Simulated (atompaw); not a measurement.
# Pseudopotential generation, with input and output: K

- system: potassium (K, Z = 19), core [Ne], reference valence 3s2 3p6 3d0.5 4s0.5 4p0, valence charge 9.
- method: PAW (atompaw) potential, LDA (PW92), scalar-relativistic, made with atompaw 4.2.0.5

What the run reported:

| quantity | value |
| --- | --- |
| outcome | ended with an error |
| hardware | 1 CPU thread, shared host |
| wall time | 37 s |

Diagnosis:

The generator stopped with the message “atompaw: The overlap operator has at least one negative eigenvalue!”. In words: the overlap operator built from these waves and projectors is not positive definite.

The input:
```
K 19
LDA-PW scalarrelativistic loggrid 1500 logderivrange -5 5 251
4 4 3 0 0 0
4 0 0.5
4 1 0
3 2 0.5
0 0 0
c
c
v
v
c
v
v
v
2
3.00 2.90 2.45 1.60
n
n
y
1.6
n
custom rrkj vanderbiltortho besselshape
3 0.5 troulliermartins
1.95
3.00
2.35
3.00
3.00
3.00
```

The lines that ask for output files, and the closing END, are left off the end of the input.

Launched with:
```bash
atompaw < K.input > K.log
```

The program's output:
```
 Completed calculations for K (AE)

 Exchange-correlation type: LDA, Perdew-Wang correlation

 Radial integration grid is logarithmic
 r0 =   4.2633078E-04 h =   8.1002849E-03   n =      1500 rmax =   8.0000000E+01

 Scalar relativistic calculation

 AEatom converged in  77 iterations
   nz     =  19.00
   delta  =       5.980334507288E-14

 All Electron Orbital energies:
  n  l      occupancy      energy
  1  0      2.0000000E+00 -2.5816507E+02
  2  0      2.0000000E+00 -2.5959378E+01
  3  0      2.0000000E+00 -2.6539002E+00
  4  0      5.0000000E-01 -2.1639645E-01
  2  1      6.0000000E+00 -2.0650753E+01
  3  1      6.0000000E+00 -1.4525740E+00
  4  1      0.0000000E+00 -9.4917315E-02
  3  2      5.0000000E-01 -3.0732328E-02

 Total energy
   Total                    :    -1201.02559931203291

 ---
 Completed calculations for K (SC)

 Exchange-correlation type: LDA, Perdew-Wang correlation

 Radial integration grid is logarithmic
 r0 =   4.2633078E-04 h =   8.1002849E-03   n =      1500 rmax =   8.0000000E+01

 Scalar relativistic calculation

 SCatom converged in   5 iterations
   nz     =  19.00
   delta  =       2.633921272826E-15

 Valence Electron Orbital energies:
  n  l      occupancy      energy
   3  0      2.0000000E+00 -2.6539003E+00
   4  0      5.0000000E-01 -2.1639645E-01
   3  1      6.0000000E+00 -1.4525740E+00
   4  1      0.0000000E+00 -9.4917315E-02
   3  2      5.0000000E-01 -3.0732327E-02

 Total energy
   Total                    :    -1201.02559931641053
   Valence                  :     -109.70061421249999

 PAW parameters:
       lmax =            2
         rc =    3.0079984060674043
        irc =         1095
   rc_shape =    2.9120842714003867
    rc_vloc =    2.4564959891424238
    rc_core =    1.6119267694178414
   Vloc: Norm-conserving Troullier-Martins with l= 3;e=   5.0000E-01
   Projector type: RRKJ pseudization + Vanderbilt ortho.
   Bessel compensation charge shape zeroed at   2.9121E+00

 Number of basis functions     6
 No.   n  nodes  l      Energy         Cp coeff         Occ
  1    3    2    0   -0.2653900E+01  0.1251033E+01  0.2000000E+01
  2    4    3    0   -0.2163964E+00  0.1229938E+02  0.5000000E+00
  3    3    1    1   -0.1452574E+01  0.2467951E+00  0.6000000E+01
  4    4    2    1   -0.9491732E-01 -0.1322537E+02  0.0000000E+00
  5    3    0    2   -0.3073233E-01  0.6093802E+02  0.5000000E+00
  6  999    1    2    0.1600000E+01 -0.4220308E+01  0.0000000E+00

 Eigenvalues of overlap operator (in the basis of projectors):
    1       -3.62808399E+02
    2        3.67970334E-01
    3        8.95732585E+00
    4        1.31495027E+01
    5        7.77878432E+01
    6        4.85398521E+03

The overlap operator has at least one negative eigenvalue!
It might be not positive definite...
Program is stopping.
This probably means that your projectors are too similar
or that your PAW basis is incomplete.
Advice: try to change your input parameters (f.i. : reference energies).
```

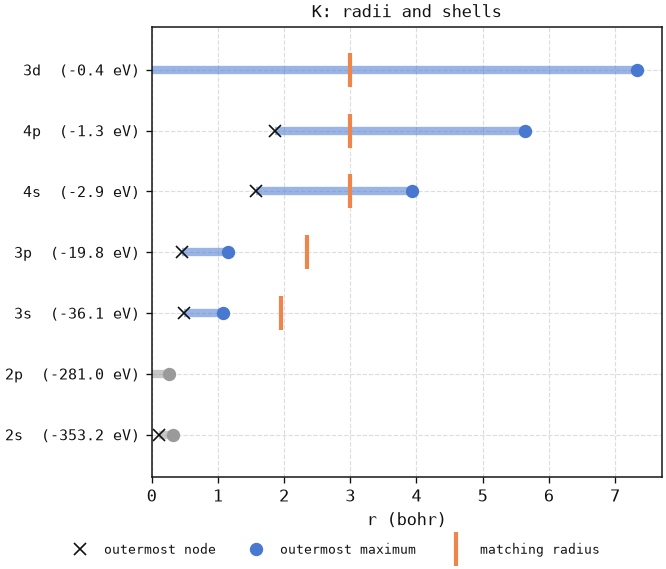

Fig. 1: Outer shells of the all-electron reference atom: each bar runs from the outermost node (or the nucleus) to the outermost maximum of u(r); the tick is the radius chosen for the pseudo-wave. Shells without a tick have no pseudo-wave of their own. Levels, nodes and maxima are from ld1.x, scalar-relativistic.

- Radii against the shells: 3s: 1.95 bohr, outside the maximum; 3p: 2.35 bohr, outside the maximum; 4s: 3.00 bohr, between node and maximum; 4p: 3.00 bohr, between node and maximum; 3d: 3.00 bohr, inside the maximum.
